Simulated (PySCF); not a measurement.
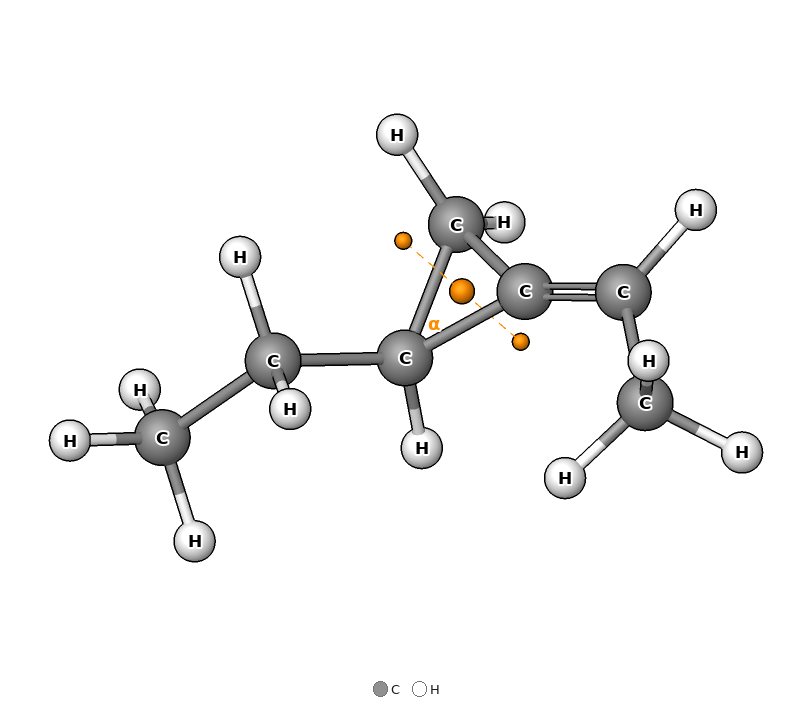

The small points mark where nucleus-independent chemical shifts (NICS) were computed: at the centre of each lettered ring and 1 Å above and below it. Geometry: an image of a reaction path computed with GFN2-xTB, not a minimum. Method: GIAO PBE0/pcSseg-1 NMR shielding, non-relativistic, gas phase (PySCF 2.14.0).

Give NICS(0), NICS(1) and the out-of-plane component NICS(1)zz for each ring (means of the two sides).

```tsv
ring	members	NICS(0)	NICS(1)	NICS(1)zz
α	C3	−32.0	−7.8	−18.4
```

Values in ppm.

Run time: the PBE0/pcSseg-1 NMR shielding run behind this (19 atoms in its input) took 22 s (wall time) on one thread of Arm Neoverse V1, with a peak memory of 0.85 GiB. The host was shared with other jobs, which can slow a run.
